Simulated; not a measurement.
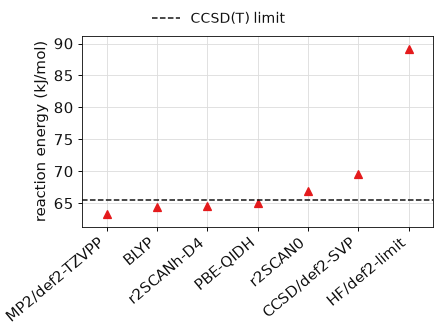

Electronic reaction energy of AlSi₂H₇O₂ (O[SiH]([SiH3])[O][AlH2]) + C₂H₇N (CNC) → C₂H₈AlN (C[N](C)[AlH2]) + Si₂H₆O₂ (O[SiH](O)[SiH3]) (SMILES in brackets) at several levels (functionals in def2-TZVPP unless a basis is named), isolated molecules at PBE0-D4 triple-zeta geometries, minima by their frequencies, no zero-point or thermal terms. The line is frozen-core CCSD(T) at the basis limit (MP2 extrapolated from triple and quadruple zeta, plus CCSD(T) less MP2 in a smaller set). PBE-QIDH holds a correlation term that converges slowly with the basis, so part of the distance to the limit is basis error. No dispersion term is added to BLYP, PBE-QIDH and r2SCAN0. The distance of MP2/def2-TZVPP and CCSD/def2-SVP to the limit includes basis error.

What do zero-point energy and temperature add?

Zero-point change −1.4 kJ/mol; at 298.15 K and 1 bar the CCSD(T) limit plus thermal terms gives an enthalpy of reaction of 62.3 and a free energy of 73.5 kJ/mol (harmonic PBE0-D4 modes, ideal gas).

What range do the values span, the line included?

From 63.4 kJ/mol (MP2/def2-TZVPP) to 89.1 kJ/mol (HF/def2-limit).

Caveats: one conformer of each flexible molecule.
